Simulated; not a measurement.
# The band structure of black arsenene monolayer

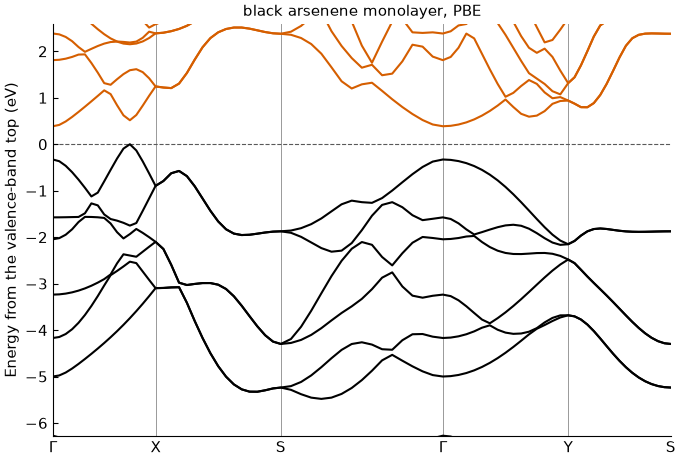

Black arsenene monolayer, with a = 4.512 Å and b = 3.698 Å in the plane. These bands were computed with PBE (a plane-wave cutoff of 420 eV and 10 × 12 × 1 k-points). Zero is the top of the valence band.

Along this path the valence-band top lies between X and Γ (about 25 % of the way from X) and the conduction-band bottom at Γ. That makes an indirect gap of 0.39 eV. Vertical transitions start at 0.52 eV, between X and Γ (about 25 % of the way from X). The uppermost set of filled bands, six in number, spans 5.5 eV on these lines. Gaps from PBE tend to fall short of measured ones, often by a third or more. Spin–orbit coupling isn't included.

| point | highest filled (eV) | lowest empty (eV) | difference (eV) |
| --- | --- | --- | --- |
| Γ | −0.33 | 0.39 | 0.72 |
| X | −0.90 | 1.24 | 2.14 |
| S | −1.87 | 2.38 | 4.25 |
| Y | −2.15 | 0.94 | 3.09 |

Cost of the run (SCF, bands and DOS, PBE-D3(BJ), As, 4 atoms, k-mesh 10×12×1, cutoff 420 eV): 47 s of wall time on 2 threads of Arm Neoverse V1, shared host.
